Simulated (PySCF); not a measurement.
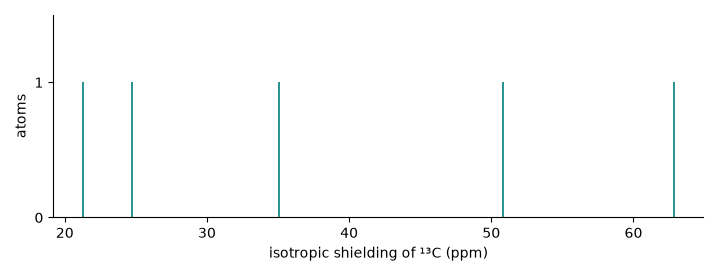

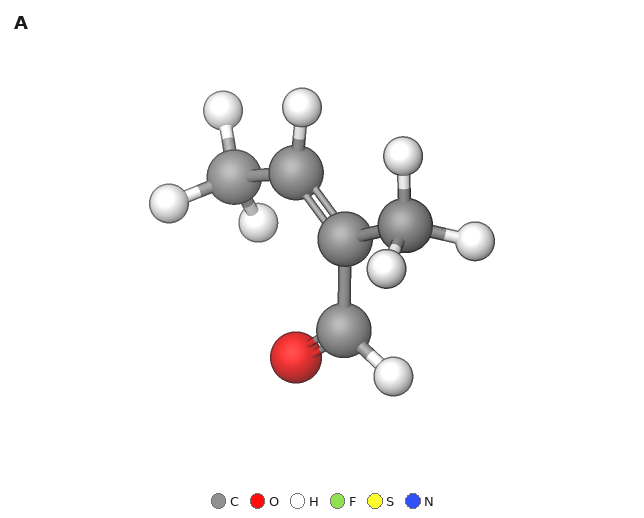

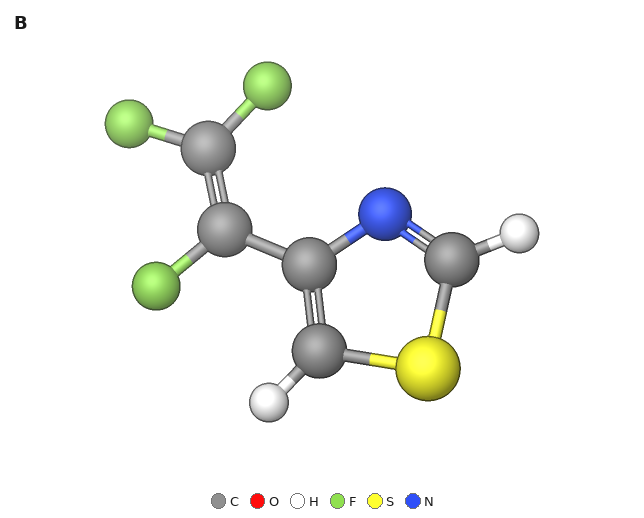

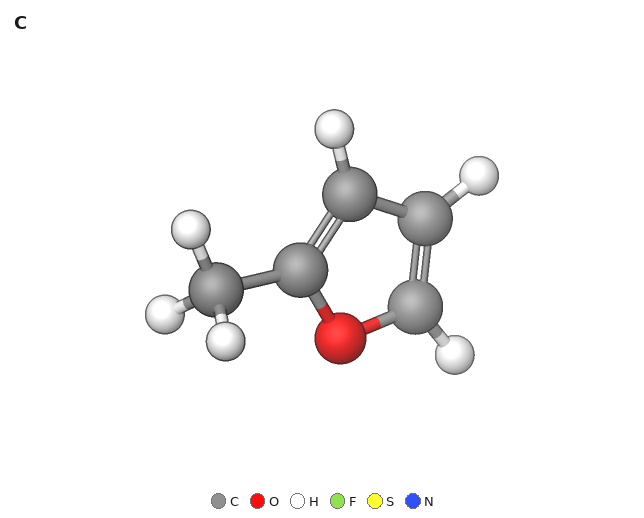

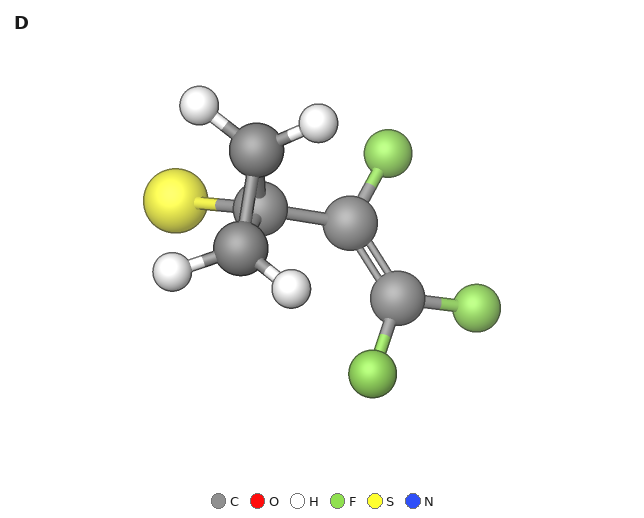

The sticks are computed shieldings of one of the molecules, for one fixed geometry (PBE0-D3(BJ)/def2-SVP) with near-equal lines merged to their mean. Low shielding means a high chemical shift. Method: GIAO PBE0/pcSseg-1 NMR shielding, non-relativistic, IEF-PCM cyclohexane (PySCF 2.14.0).

### Match the spectrum to a structure.

B, `FC(F)=C(F)c1cscn1`. Its 5 C atoms give lines at 21.3, 24.7, 35.1, 50.8, 62.8 ppm.

Cost: 4 timed runs behind this (PBE0/pcSseg-1 NMR shielding; inputs of 12 to 14 atoms) took 16 to 45 s of wall time each, on one thread (processor not recorded).
